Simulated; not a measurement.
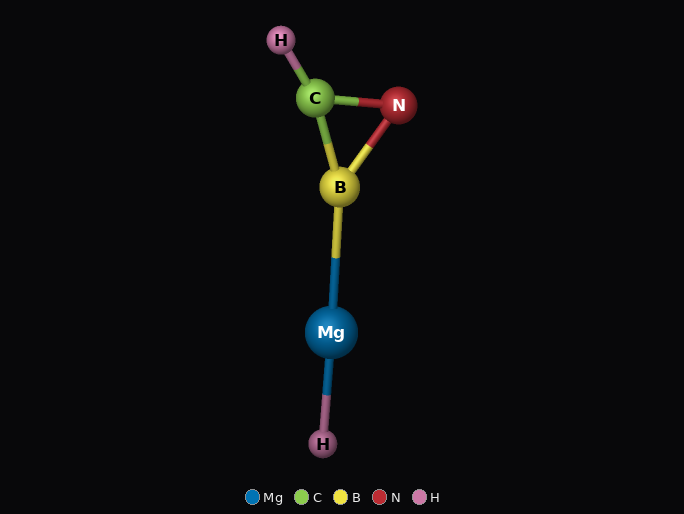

Ball-and-stick drawing of a structure. Every bond is drawn as one stick, whatever its order.

The computed structure is the end point of a PBE0-D4/def2-TZVP optimisation. No frequency run is at hand to confirm it as a minimum.

**Which formula does it have?**

CH₂BMgN, 6 atoms: 1 carbon, 2 hydrogen, 1 boron, 1 magnesium and 1 nitrogen.

**How many bonds of each kind are drawn?**

1 C–B, 1 Mg–H, 1 C–H, 1 B–N, 1 B–Mg, 1 C–N. Sticks follow a distance rule.

**Which point group does it belong to?**

Cs.

**How many atoms are distinct by symmetry?**

6: 1 Mg, 1 C, 1 B, 1 N, 1 H, 1 H.

The parts below concern this one geometry. Atoms keep their numbers from picture to picture.

### Dipole moment

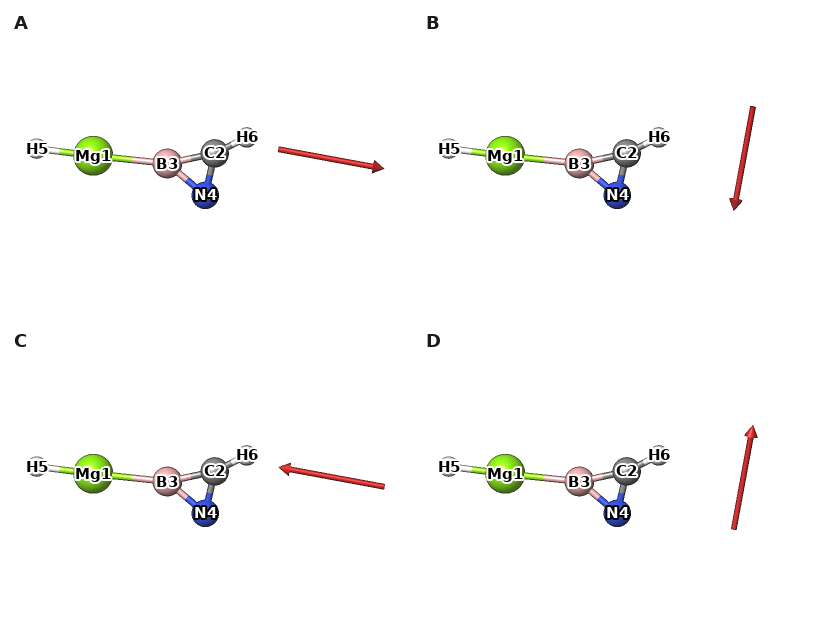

The same molecule four times, each with an arrow. No frequency run is at hand to confirm it as a minimum. Level of theory: RKS PBE0-D4/def2-TZVP.

**Which arrow points along the dipole moment, from the negative to the positive end?**

D. The dipole moment is 1.54 D; it points from the side of N4 to the side of H6 (the outermost atoms at the two ends).

### Charges

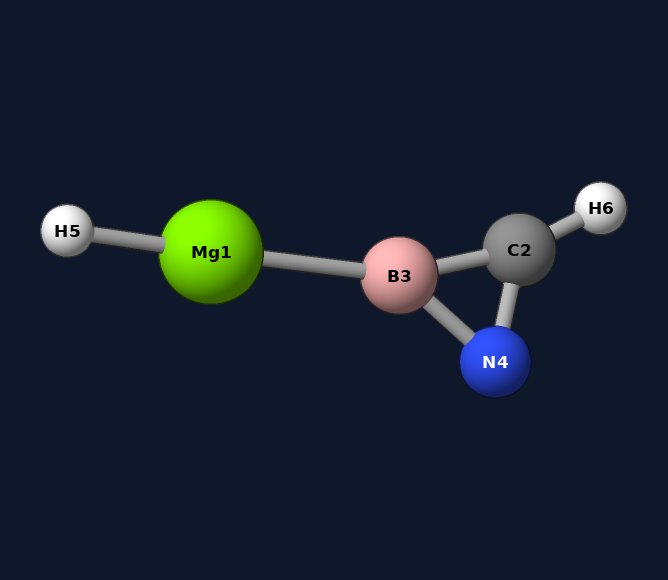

The questions are on Mulliken charges. No frequency run is at hand to confirm it as a minimum. Properties computed with RKS PBE0-D4/def2-TZVP.

List the Mulliken charges.

```
atom  value (e)
 Mg1       0.29
  C2       0.10
  B3      −0.21
  N4      −0.18
  H5      −0.15
  H6       0.15
```

### Electronic properties

No frequency run is at hand to confirm it as a minimum. Level of theory: RKS PBE0-D4/def2-TZVPP.

**Estimate the HOMO energy (Kohn–Sham orbital).**

−6.73 eV.

**What is the LUMO energy (Kohn–Sham orbital)?**

−1.36 eV.

Mulliken values depend strongly on the basis set and can even reverse the polarity of a bond.

Wall-clock times with 6 atoms in the input: PBE0-D4/def2-TZVPP, 2.1 s; PBE0-D4/def2-TZVP, 15 s. They ran on 2 threads of Arm Neoverse V1. Launch command: `dft run in.yaml --threads 2 --pin off --events-out ev --progress --plain --max-ram 4352MiB`. This isn't a like-for-like benchmark. The hosts were shared, so the times are rough. The program was a development build.
